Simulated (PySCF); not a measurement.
# One shape, several levels: C4H5Br (SMILES Br[C@]12C[C@H]1C2)

We compute a comparison of 5 runs (HF/cc-pVTZ, B3LYP/6-31G*, BLYP/pcseg-1, B3LYP/6-31G**, SVWN5/aug-cc-pVDZ) of C4H5Br. The job is set up through a Python script.

The calculation is run with PySCF 2.14.0.

### Step 1. The system as given

The species is C4H5Br (10 atoms), typed as a singlet with charge 0. As SMILES, `Br[C@]12C[C@H]1C2`. The shape is that of a GFN2-xTB optimisation.

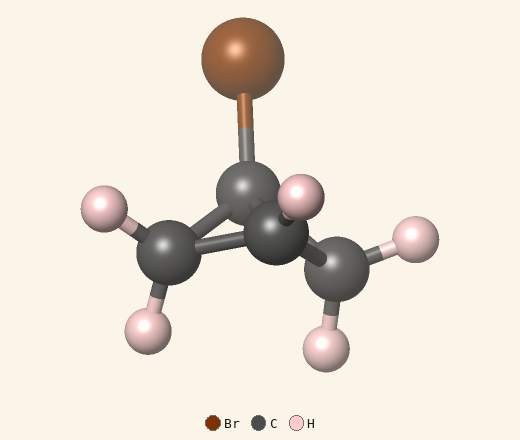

Viewed from a chosen angle; bromine brown, carbon dark grey, hydrogen pink.

### Step 2. Energy and gradient at HF/cc-pVTZ (run 1)

Input file mol.xyz:

```xyz
10

Br     2.233020     1.306790     0.149270
C      0.577330     0.443700    -0.139300
C      0.252050    -0.887300    -0.736600
C     -0.231920    -0.526870     0.637750
C     -0.808510     0.811920     0.281510
H     -0.457300    -0.929120    -1.556830
H      1.052690    -1.613110    -0.812280
H     -0.121920    -1.021380     1.578240
H     -1.582230     0.874590    -0.476500
H     -0.913210     1.540790     1.074750
```

Input file job.py:

```python
from pyscf import gto

molecule = gto.M(
    atom='mol.xyz',
    verbose=3,
    basis='cc-pvtz',
    charge=0,
    max_memory=1860,
)

hf = molecule.RHF()
hf.conv_tol = 1e-10
hf.kernel()
if not hf.converged:
    hf = hf.newton().run(hf.mo_coeff, hf.mo_occ)

e_final = hf.e_tot
print('Final energy', e_final)
grad = hf.nuc_grad_method().kernel()
hf.analyze()
```

Launch:

```
$ OMP_NUM_THREADS=1 python job.py
```

What it wrote:

```text
converged SCF energy = -2726.80080092961
[... 26 lines left out ...]
MO #17  energy= -3.17977068567789  occ= 2
[... 26 lines left out ...]
MO #44  energy= 0.366055814047148  occ= 0
[... 26 lines left out ...]
MO #71  energy= 0.898730131544532  occ= 0
[... 26 lines left out ...]
MO #98  energy= 1.54105134854864   occ= 0
[... 26 lines left out ...]
MO #125 energy= 2.53225313309219   occ= 0
[... 26 lines left out ...]
MO #152 energy= 3.35045719079528   occ= 0
[... 26 lines left out ...]
MO #179 energy= 4.04633717323438   occ= 0
[... 26 lines left out ...]
MO #206 energy= 4.87542613388612   occ= 0
[... 26 lines left out ...]
MO #233 energy= 13.76697791803     occ= 0
[... 11 lines left out ...]
Dipole moment(X, Y, Z, Debye): -1.25432, -0.96323,  0.29865
```

It took 15 min on 1 thread of Intel Xeon at 2.50GHz (Skylake/Cascade Lake), shared host; peak memory 0.13 GiB.

### Step 3. Energy and gradient at B3LYP/6-31G(d) (spherical functions) (run 2)

Input file job.py:

```python
from pyscf import gto, dft

system = gto.Mole()
system.atom = '''
Br   2.233020   1.306790   0.149270
C    0.577330   0.443700  -0.139300
C    0.252050  -0.887300  -0.736600
C   -0.231920  -0.526870   0.637750
C   -0.808510   0.811920   0.281510
H   -0.457300  -0.929120  -1.556830
H    1.052690  -1.613110  -0.812280
H   -0.121920  -1.021380   1.578240
H   -1.582230   0.874590  -0.476500
H   -0.913210   1.540790   1.074750
'''
system.charge = 0
system.max_memory = 1860
system.verbose = 3
system.basis = '6-31g*'
system.build()

mf = dft.RKS(system, xc='b3lyp')
mf.grids.level = 5
mf.conv_tol = 1e-10
mf.kernel()
if not mf.converged:
    mf = mf.newton().run(mf.mo_coeff, mf.mo_occ)

energy = mf.e_tot
print(f'total energy: {energy:.8f} hartree')
grad = mf.nuc_grad_method().kernel()
dip = mf.dip_moment()
pop, q = mf.mulliken_pop()
```

Launch:

```
$ OMP_NUM_THREADS=1 python job.py
```

What it wrote:

```text
converged SCF energy = -2729.2154731438
total energy: -2729.21547314 hartree
[... 8 lines left out ...]
Dipole moment(X, Y, Z, Debye): -1.10768, -0.91194,  0.36626
[... 109 lines left out ...]
charge of    9H =      0.16193
```

Run time: 97 s. Hardware: 1 thread of Intel Xeon at 2.50GHz (Skylake/Cascade Lake), shared host; peak memory 0.97 GiB.

Run 3 isn't shown in full; the table further down has it.

### Step 4. Energy and forces at B3LYP/6-31G(d,p) (spherical functions) (run 4)

Input file calc.py:

```python
# Br[C@]12C[C@H]1C2
from pyscf import gto, dft

mol = gto.M(
    atom='''
Br     4.219796     2.469475     0.282079
C      1.090996     0.838471    -0.263239
C      0.476305    -1.676754    -1.391972
C     -0.438265    -0.995640     1.205173
C     -1.527862     1.534306     0.531977
H     -0.864172    -1.755782    -2.941982
H      1.989296    -3.048336    -1.534987
H     -0.230395    -1.930128     2.982441
H     -2.989981     1.652736    -0.900454
H     -1.725717     2.911671     2.030983
''',
    max_memory=1860,
    spin=0,
    unit='bohr',
    charge=0,
    basis='6-31g**',
    verbose=4,
)

ks = dft.RKS(mol)
ks.xc = 'b3lyp'
ks.grids.level = 5
ks.conv_tol = 1e-10
ks.kernel()
if not ks.converged:
    ks = ks.newton().run(ks.mo_coeff, ks.mo_occ)

e_final = ks.e_tot
print('E = %.10f Eh' % e_final)
grad = ks.nuc_grad_method().kernel()
dip = ks.dip_moment()
pop, q = ks.mulliken_pop()
```

Launch:

```
$ OMP_NUM_THREADS=1 python calc.py
```

What it wrote:

```text
PySCF version 2.14.0

[... 78 lines left out ...]
converged SCF energy = -2729.22287066101
[... 13 lines left out ...]
Dipole moment(X, Y, Z, Debye): -1.11047, -0.91043,  0.36081
[... 124 lines left out ...]
charge of    9H =      0.11859
```

Run time: 2 min. Hardware: 1 thread of Intel Xeon at 2.50GHz (Skylake/Cascade Lake), shared host; peak memory 1.2 GiB.

### Step 5. Energy and forces at SVWN5/aug-cc-pVDZ (run 5)

Input file calc.py:

```python
# Br[C@]12C[C@H]1C2
import pyscf.grad
from pyscf import gto, dft

system = gto.M(
    atom='''
Br     4.219796     2.469475     0.282079
C      1.090996     0.838471    -0.263239
C      0.476305    -1.676754    -1.391972
C     -0.438265    -0.995640     1.205173
C     -1.527862     1.534306     0.531977
H     -0.864172    -1.755782    -2.941982
H      1.989296    -3.048336    -1.534987
H     -0.230395    -1.930128     2.982441
H     -2.989981     1.652736    -0.900454
H     -1.725717     2.911671     2.030983
''',
    basis='aug-cc-pvdz',
    verbose=3,
    unit='bohr',
    max_memory=1860,
)

mf = dft.RKS(system, xc='svwn')
mf.conv_tol = 1e-10
mf.grids.level = 5
mf.kernel()
if not mf.converged:
    mf = mf.newton().run(mf.mo_coeff, mf.mo_occ)

energy = mf.e_tot
print('E(%s) = %.9f' % ('SVWN5', energy))
grad = mf.Gradients().kernel()
dip = mf.dip_moment()
pop, q = mf.mulliken_pop()
```

Launch:

```
$ OMP_NUM_THREADS=1 python calc.py
```

What it wrote:

```text
converged SCF energy = -2724.50015550198
[... 9 lines left out ...]
Dipole moment(X, Y, Z, Debye): -1.11103, -0.88453,  0.31652
[... 184 lines left out ...]
charge of    9H =     -0.57969
```

Wall time 3.7 min (1 thread of Intel Xeon at 2.50GHz (Skylake/Cascade Lake), shared host); peak memory 1.5 GiB.

### Step 6. Overview of the runs

```csv
run,level,integration grid,energy (Eh),dipole moment (D),HOMO energy (eV),LUMO energy (eV),wall time
1,HF/cc-pVTZ,–,-2726.800801,1.61,-9.59,3.72,15 min
2,B3LYP/6-31G* (spherical functions),5,-2729.215473,1.48,-6.57,-0.01,97 s
3,BLYP/pcseg-1,5,-2729.127582,1.19,-5.61,-0.74,2 min
4,B3LYP/6-31G** (spherical functions),5,-2729.222871,1.48,-6.56,-0.02,2 min
5,SVWN5/aug-cc-pVDZ,5,-2724.500156,1.45,-5.94,-1.34,3.7 min
```

### Step 7. Outcome

| quantity | value |
| --- | --- |
| run 5: total energy | -2724.50016 Eh |
| run 5: dipole moment | 1.45 D |
| run 5: HOMO energy | -5.94 eV |
| run 5: LUMO energy | -1.34 eV |
| run 5: HOMO–LUMO gap | 4.60 eV |
| run 5: largest force on an atom | 1.333 eV/Å |

What this shows: The dipole moment runs from 1.19 D (BLYP/pcseg-1) to 1.61 D (HF/cc-pVTZ). Basis or surroundings differ between these two runs. The HOMO–LUMO gap runs from 4.60 eV (SVWN5/aug-cc-pVDZ) to 13.30 eV (HF/cc-pVTZ). Totals of different functionals can't be ranked against each other. All runs together took 25 min, the longest 15 min.
